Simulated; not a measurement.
Phonon calculation, with input and output: CdSe

- system: CdSe (P6₃mc, 4 atoms in the cell)
- method: DFT, PBEsol, plane waves, PAW, no spin polarisation

The structure was built on a prototype by a generator. The geometry comes from this level: PBEsol.

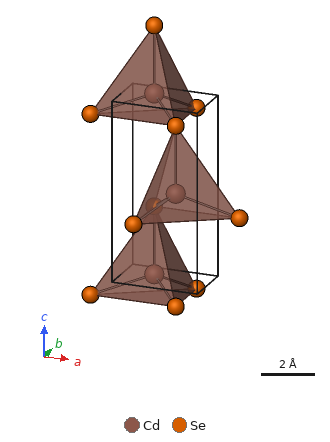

**Figure 1.** The structure (polyhedral view of the cell of the calculation, seen slightly off an axis; polyhedra are completed across the faces of the cell).

Input
```yaml
crystal:
  lattice:
    - [4.3029536969, 0.0, 0.0]
    - [-2.1514768484, 3.7264672128, 0.0]
    - [0.0, 0.0, 7.0189434827]
  atoms:
    - { symbol: Cd, position: [0.3333333333, 0.6666666667, -0.0003990826] }
    - { symbol: Cd, position: [0.6666666667, 0.3333333333, 0.4996009174] }
    - { symbol: Se, position: [0.3333333333, 0.6666666667, 0.3753990826] }
    - { symbol: Se, position: [0.6666666667, 0.3333333333, 0.8753990826] }
kpoints:
  mp_grid: { grid: [6, 6, 4] }
hamiltonian:
  xc: pbesol
scf:
  occupations: { method: fixed }
phonons:
  method: dfpt
  dielectric: true
  qpoints: [[0, 0, 0]]
  rigid_motions: translations
```

Command:
```bash
dft run input.yaml --threads 4 --pin off --max-ram 7372MiB --backend cpu --events-out ev --progress --plain --runs-dir out
```

The program's output
```
Engine: dft, aarch64-unknown-linux-gnu
Pseudopotentials: kind: paw
Pseudopotential: Cd, paw, valence charge 20, recommended cutoff 420 eV (normal), Cd.paw
Pseudopotential: Se, paw, valence charge 16, recommended cutoff 420 eV (normal), Se.paw
Functional definition: PBEsol
  exchange = pbesol_x
  correlation = pbesol_c
Crystal: 4 atoms, lattice volume = 112.547 Å³
Basis set: ecut = 420 eV, 2189 PW (Γ), exchange–correlation on 60×60×96 points (8 copies of the dense FFT grid, shifted against one another)
Bands: 44, of which v1, the nominal top of the filled ones, is band 36 counted from 1 (35 counted from 0)
Symmetry: 12 space group operations
k-points: 47 of 144 (irreducible under 2 space group operations, time reversal used)
Non-local potential: Cd, projectors of the file, l = 0: 3, l = 1: 2, l = 2: 2, l = 3: 1
Non-local potential: Se, projectors of the file, l = 0: 2, l = 1: 2, l = 2: 3, l = 3: 1
PAW form: soft (Blöchl's): semilocal exchange-correlation on the pseudo side does not see the compensation charge
PAW frozen core: Cd, regenerated for the run's functional, and the local potential with it (the file was generated under x = pbe(κ = 0.804, μ = 0.2195149727645171), c = pbe(β = 0.06672455060314922))
PAW frozen core: Se, regenerated for the run's functional, and the local potential with it (the file was generated under x = pbe(κ = 0.804, μ = 0.2195149727645171), c = pbe(β = 0.06672455060314922))
PAW one-centre angular grid: Cd, 590 points (default); XC on 64 Gauss nodes
PAW one-centre angular grid: Se, 590 points (default); XC on 64 Gauss nodes
Initial density: superposition of atomic densities (neutral atoms: chi_scale 0, normalization atom), corrected by the library's trained network
Initial wavefunctions: pseudopotential atomic-orbital guess
Functional: x = pbesol(κ = 0.804, μ = 0.12345679012345678), c = pbesol(β = 0.046)
SCF iter   1: F=—  HF=-27218.817844 eV  |F-HF|=—  |Δ(HF+E_count)|=         —  Δρ=4.19e-3  dr2=2.33e-2  ethr=1.77e-3  ⟨swp⟩=4.9  Hψ=6301  notcnv=0  defer=276
preconditioner: auto → Resta (q_TF=auto, 2.533 Å⁻¹)  ε∞=4.1  [insulator: Δε(μ)=0.498 eV  Ē_g=12.010 eV  n_scr=34 (ndim 8)  ℏωp=21.0 eV  f_vac=0.203  ε∞_Penn≈4.1]
SCF iter   2: F=—  HF=-27218.811910 eV  |F-HF|=—  |Δ(HF+E_count)|=   5.93e-3  Δρ=1.58e-3  dr2=4.30e-3  ethr=3.24e-5  ⟨swp⟩=2.1  Hψ=3347  notcnv=0  defer=281
SCF iter   3: F=—  HF=-27218.811167 eV  |F-HF|=—  |Δ(HF+E_count)|=   7.43e-4  Δρ=5.32e-4  dr2=4.73e-4  ethr=5.98e-6  ⟨swp⟩=2.0  Hψ=2702  notcnv=0  defer=281
SCF iter   4: F=—  HF=-27218.811300 eV  |F-HF|=—  |Δ(HF+E_count)|=   1.34e-4  Δρ=1.70e-4  dr2=4.77e-5  ethr=6.56e-7  ⟨swp⟩=2.0  Hψ=2866  notcnv=0  defer=281
SCF iter   5: F=—  HF=-27218.811370 eV  |F-HF|=—  |Δ(HF+E_count)|=   6.94e-5  Δρ=6.44e-5  dr2=5.27e-6  ethr=6.62e-8  ⟨swp⟩=2.0  Hψ=2742  notcnv=0  defer=151
SCF iter   6: F=—  HF=-27218.811385 eV  |F-HF|=—  |Δ(HF+E_count)|=   1.57e-5  Δρ=2.42e-5  dr2=7.31e-7  ethr=7.32e-9  ⟨swp⟩=2.0  Hψ=3495  notcnv=0  defer=143
SCF iter   7: F=—  HF=-27218.811387 eV  |F-HF|=—  |Δ(HF+E_count)|=   1.38e-6  Δρ=5.06e-6  dr2=4.64e-8  ethr=1.02e-9  ⟨swp⟩=2.0  Hψ=3241  notcnv=0  defer=143
SCF iter   8: F=—  HF=-27218.811387 eV  |F-HF|=—  |Δ(HF+E_count)|=   1.45e-7  Δρ=1.06e-6  dr2=2.20e-9  ethr=6.44e-11  ⟨swp⟩=2.0  Hψ=2763  notcnv=0  defer=143
SCF iter   9: F=-27218.811387 eV  HF=-27218.811387 eV  |F-HF|=5.82e-11  |Δ(HF+E_count)|=   4.62e-9  Δρ=2.65e-7  dr2=8.62e-11  ethr=1.00e-12  ⟨swp⟩=10.2  Hψ=13323  notcnv=0
SCF 1 converged in 9 iterations: F = -27218.811387 eV  dr2 = 8.62e-11
  greatest PAW one-centre occupation: 1.000 electrons in one spin orbital (limit 2), on the Cd atom at site 1 (counted from 0), in its partial waves of l = 0
DFPT response loops at Γ: preconditioner auto → none (the input reference at scf.mixing.eps_inf says where Resta's filter doesn't serve); β = 0.50; Broyden in place of MSR1
── the response to a field inside a basis, on 14×14×8 k-points: an SCF that follows is theirs, and a resumed run solves both again ──
Bands: 37, of which v1, the nominal top of the filled ones, is band 36 counted from 1 (35 counted from 0)
k-points: 224
Initial density: handed on by an earlier stage of this run
Initial wavefunctions: pseudopotential atomic-orbital guess (no wavefunctions were taken with the density)
Eigensolver: Dense (224 Hₖ)
SCF iter   1: F=—  HF=-27218.778110 eV  |F-HF|=—  |Δ(HF+E_count)|=         —  Δρ=1.94e-4  dr2=3.06e-5  ethr=1.00e-1
preconditioner: auto → Resta (q_TF=auto, 2.533 Å⁻¹)  ε∞=6.1  [insulator: Δε(μ)=0.591 eV  Ē_g=9.316 eV  n_scr=34 (ndim 8)  ℏωp=21.0 eV  f_vac=0.192  ε∞_Penn≈6.1]
SCF iter   2: F=—  HF=-27218.778112 eV  |F-HF|=—  |Δ(HF+E_count)|=   1.42e-6  Δρ=1.06e-4  dr2=8.98e-6  ethr=4.25e-8
SCF iter   3: F=—  HF=-27218.778115 eV  |F-HF|=—  |Δ(HF+E_count)|=   2.78e-6  Δρ=2.77e-5  dr2=1.26e-6  ethr=1.25e-8
SCF iter   4: F=—  HF=-27218.778115 eV  |F-HF|=—  |Δ(HF+E_count)|=   4.60e-7  Δρ=1.08e-5  dr2=1.98e-7  ethr=1.75e-9
SCF iter   5: F=-27218.778115 eV  HF=-27218.778115 eV  |F-HF|=1.96e-8  |Δ(HF+E_count)|=   2.40e-7  Δρ=2.60e-6  dr2=1.02e-8  ethr=2.75e-10
SCF 1 converged in 5 iterations: F = -27218.778115 eV  dr2 = 1.02e-8
DFPT response loops at Γ: mixed as the last ones told, above
WARN: field response: inside a basis, on 14×14×8 points, no mesh in reach settles it: take ε∞, Z* and everything formed from them with what they may err, as stated (eps_inf_uncertainty, zstar_uncertainty_e), and compare with field_mesh: kpoints on a denser kpoints.mp_grid
WARN: field response: ε∞ stands inside a basis, on 14×14×8 points; the force constants stand on the 6×6×4 k-mesh, whose period is 7.77 times the interband length at k = (0.0000, 0.0000, 0.0000), direct gap 0.538 eV, under 14: take them and everything formed from them as unconverged, and compare with a denser kpoints.mp_grid
SCF converged after 9 iterations
Free energy (F): -27218.811387 eV
Harris-Foulkes:  -27218.811387 eV  (|F-HF|=5.82e-11)
Internal energy: -27218.811387 eV  (E = F + TS)
E sigma→0 (E₀):  -27218.811387 eV
Fermi energy:    7.344827 eV
--- Per-component energies (eV) ---
  E_band       = -1789.552214
  E_kinetic    = 1247.127802
  E_local      = -12783.672927  (includes V_loc(G=0)·N_el)
  E_nonlocal   = -1112.104813
  E_hartree    = 6070.319328
  E_xc         = -557.085164
  E_vxc        = -637.628125  (∫ρ·V_xc dr)
  E_paw        = -11763.686161  (= ΣΔE_a)
  E_vpaw       = -643.912016  (= ΣTr[D̂ρ^β])
  E_aug_tail   = -0.001165  (compensation charges beyond the density's cutoff)
  E_ewald      = -8322.409107
  E_core_change = 2.700820  (= ΣΔE_core)
  E_smearing   = -0.000000  (= −TS)
  E_closure    = 0.000000  (closes the sum)
  Σ components = -27218.811387   (vs F -27218.811387, Δ=0.00e0)
--- Band table (eV; the first three rows and the last of 47) ---
  k-point 0: bands = ["-94.1636", "-94.1636", "-55.2633", "-55.2632", "-55.2632", "-55.2632", "-55.2632", "-55.2630", "-39.3770", "-39.3769", "-39.3760", "-39.3760", "-39.3759", "-39.3759", "-39.3727", "-39.3727", "-39.3726", "-39.3726", "-5.2827", "-4.8966", "-0.5572", "-0.5502", "-0.5502", "-0.4815", "-0.4815", "-0.2140", "-0.2140", "-0.1501", "-0.1501", "0.1159", "2.9107", "6.5717", "6.5717", "7.2945", "7.3448", "7.3448", "7.8830", "9.4430", "13.1372", "13.1372", "13.4193", "14.3026", "14.3026", "14.9053"]
  k-point 1: bands = ["-94.1636", "-94.1636", "-55.2632", "-55.2632", "-55.2632", "-55.2632", "-55.2632", "-55.2630", "-39.3770", "-39.3769", "-39.3759", "-39.3759", "-39.3759", "-39.3759", "-39.3726", "-39.3726", "-39.3726", "-39.3726", "-5.2260", "-4.9525", "-0.5425", "-0.5425", "-0.5160", "-0.4941", "-0.4941", "-0.2026", "-0.2026", "-0.1573", "-0.1573", "-0.0793", "3.4414", "6.0709", "6.6765", "6.6765", "7.2220", "7.2220", "8.9702", "9.5372", "12.9772", "13.2263", "13.2263", "14.0161", "14.0161", "14.1935"]
  k-point 2: bands = ["-94.1636", "-94.1636", "-55.2632", "-55.2632", "-55.2632", "-55.2632", "-55.2631", "-55.2631", "-39.3770", "-39.3770", "-39.3759", "-39.3759", "-39.3759", "-39.3759", "-39.3726", "-39.3726", "-39.3726", "-39.3726", "-5.0889", "-5.0889", "-0.5207", "-0.5207", "-0.5207", "-0.5207", "-0.3627", "-0.3627", "-0.1779", "-0.1779", "-0.1779", "-0.1779", "4.6417", "4.6417", "6.9403", "6.9403", "6.9403", "6.9403", "9.6186", "9.6186", "13.0814", "13.0814", "13.5357", "13.5357", "13.5357", "13.5357"]
  k-point 46: bands = ["-94.1636", "-94.1636", "-55.2634", "-55.2634", "-55.2633", "-55.2633", "-55.2631", "-55.2630", "-39.3769", "-39.3769", "-39.3760", "-39.3760", "-39.3759", "-39.3759", "-39.3726", "-39.3726", "-39.3726", "-39.3726", "-4.8838", "-4.7953", "-0.4594", "-0.4397", "-0.3689", "-0.3443", "-0.2567", "-0.2306", "-0.1792", "-0.1605", "0.0567", "0.2348", "3.1753", "3.5849", "4.9523", "5.3835", "5.8993", "6.2697", "10.6647", "11.4861", "12.3095", "12.7125", "13.4460", "14.4543", "15.1920", "15.8713"]
--- Phonons (Γ-DFPT): 4 representative perturbations + reference, on 47 of 144 k-points (Σ response iterations 12) ---
  k mesh reduced under 2 symmetry operations, with k and −k counted as one. Each operation leaves every solved perturbation unchanged. A smaller set is not considered because the run solves the response to a homogeneous field
  ASR residual: 1.279e-4 → 0.000e0 eV/Å²; symmetrization residual: 3.507e-5 eV/Å²
  ASR residual per site (eV/Å²): 1.28e-4 1.28e-4 4.52e-5 4.52e-5
  Γ frequencies (cm⁻¹): 0.00 0.00 0.00 32.88 32.88 120.90 164.51 168.75 168.75 171.58 171.58 183.97
  ε∞ (high-frequency dielectric tensor):
        7.863710     0.000000     0.000000
        0.000000     7.863710     0.000000
       -0.000000     0.000000     7.937063
  ε⁰ (static dielectric tensor: ions relaxed, cell fixed):
       10.939720     0.000000     0.000000
        0.000000    10.939720    -0.000000
        0.000000    -0.000000    11.536147
  ε⁰ − ε∞ (ionic part):
        3.076010     0.000000     0.000000
        0.000000     3.076010    -0.000000
        0.000000    -0.000000     3.599084
  softest optical mode at Γ: 32.88 cm⁻¹; the repairs (sum rule, projections) moved no ω² at Γ by more than (1.33 cm⁻¹)²
  Born effective charges Z* (e; rows j = field, columns β = displacement):
    site 0:
         2.15556    0.00000    0.00000
         0.00000    2.15556    0.00000
         0.00000   -0.00000    2.27313
    site 1:
         2.15556    0.00000   -0.00000
         0.00000    2.15556   -0.00000
         0.00000    0.00000    2.27313
    site 2:
        -2.15556   -0.00000   -0.00000
         0.00000   -2.15556   -0.00000
         0.00000   -0.00000   -2.27313
    site 3:
        -2.15556   -0.00000    0.00000
        -0.00000   -2.15556   -0.00000
        -0.00000    0.00000   -2.27313
  Z* charge neutrality: 1.428e-2 e pre-enforcement
  solved inside a basis spanned on kpoints, on 14×14×8 k-points transformed towards the longest dipole, which do not settle them: ε∞ is read to err by 1.0e-1, Z* by 1.0e-1 e (field_mesh: kpoints solves on kpoints); Z* is corrected for what the basis lacks
  optical modes at Γ without the LO–TO term, one row a degenerate level:
      ω (cm⁻¹)  modes    IR ((D/Å)²/amu)
         32.88      2             0.0000
        120.90      1             0.0000
        164.51      1             5.1400
        168.75      2             9.2440
        171.58      2             0.0000
        183.97      1             0.0000
  optical modes at Γ + LO–TO along q̂ = [1.0000, 0.0000, 0.0000]:
      ω (cm⁻¹)  modes    IR ((D/Å)²/amu)
         32.88      2             0.0000
        120.90      1             0.0000
        164.51      1             5.1400
        168.75      1             4.6220
        171.58      2             0.0000
        183.97      1             0.0000
        199.03      1             4.6220
  optical modes at Γ + LO–TO along q̂ = [0.0000, 1.0000, 0.0000]:
      ω (cm⁻¹)  modes    IR ((D/Å)²/amu)
         32.88      2             0.0000
        120.90      1             0.0000
        164.51      1             5.1400
        168.75      1             4.6220
        171.58      2             0.0000
        183.97      1             0.0000
        199.03      1             4.6220
  optical modes at Γ + LO–TO along q̂ = [0.0000, 0.0000, 1.0000]:
      ω (cm⁻¹)  modes    IR ((D/Å)²/amu)
         32.88      2             0.0000
        120.90      1             0.0000
        168.75      2             9.2440
        171.58      2             0.0000
        183.97      1             0.0000
        198.33      1             5.1400
--- Phonons (arbitrary-q DFPT): 1 explicit q-point ---
  q = [0, 0, 0] (of the zone-centre solve; hermiticity 5.14e-6, symmetrization 2.57e-6): -0.00 -0.00 0.00 32.88 32.88 120.90 164.51 168.75 168.75 171.58 171.58 183.97
  sum rule: each row above includes the acoustic sum rule's correction from the zone centre's row sums; it moved no ω² by more than (0.56 cm⁻¹)²
```

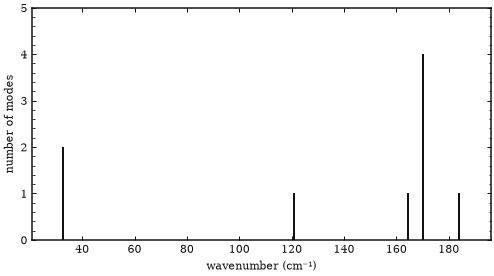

**Figure 2.** Optical phonons at the zone centre (no LO–TO term); neighbouring modes closer than 3 cm⁻¹ are counted in one stick. 9 modes from 33 to 184 cm⁻¹, none imaginary.

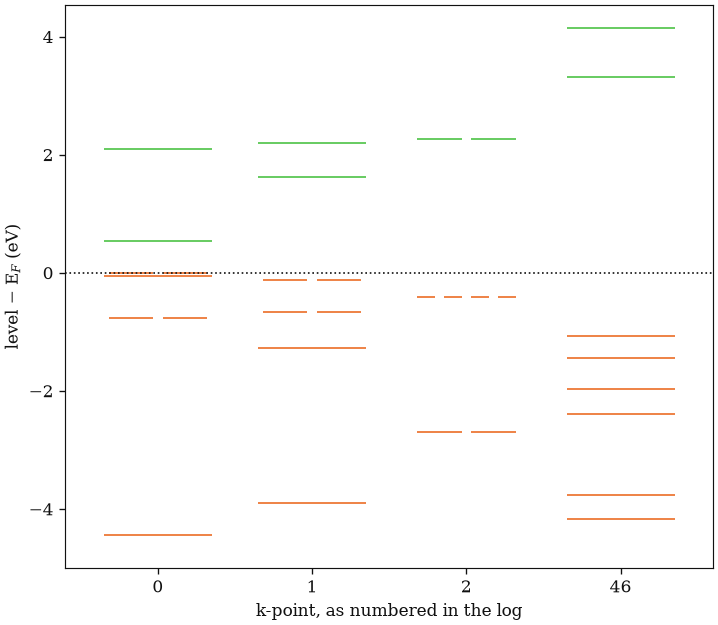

**Figure 3.** Kohn–Sham levels near the Fermi level (dotted) at the few k-points that the log prints; levels within 0.02 eV of each other stand side by side. Among these points the highest filled and lowest empty levels are 0.54 eV apart, which is the gap on the mesh.

Key numbers

```json
{"quantity": "outcome", "value": "converged"}
{"quantity": "space group (tolerance 0.01 Å)", "value": "P6₃mc (186)"}
{"quantity": "electrons treated", "value": "72"}
{"quantity": "free energy", "value": "−27218.8114 eV"}
{"quantity": "Fermi energy", "value": "7.345 eV"}
{"quantity": "gap on the k-point mesh", "value": "0.54 eV"}
{"quantity": "ε∞ (xx, yy, zz)", "value": "7.86, 7.86, 7.94"}
{"quantity": "Born charges (mean of the diagonal)", "value": "Cd1, Cd2 (2.19 e); Se3, Se4 (−2.19 e)"}
{"quantity": "hardware", "value": "4 threads of Arm Neoverse V2, 24 GiB of memory available, shared host"}
{"quantity": "wall time", "value": "1.8 min (CPU time 6.9 min)"}
{"quantity": "peak memory", "value": "2.4 GiB"}
```

Remarks

The program warns: the k-point mesh is coarse for the field response.
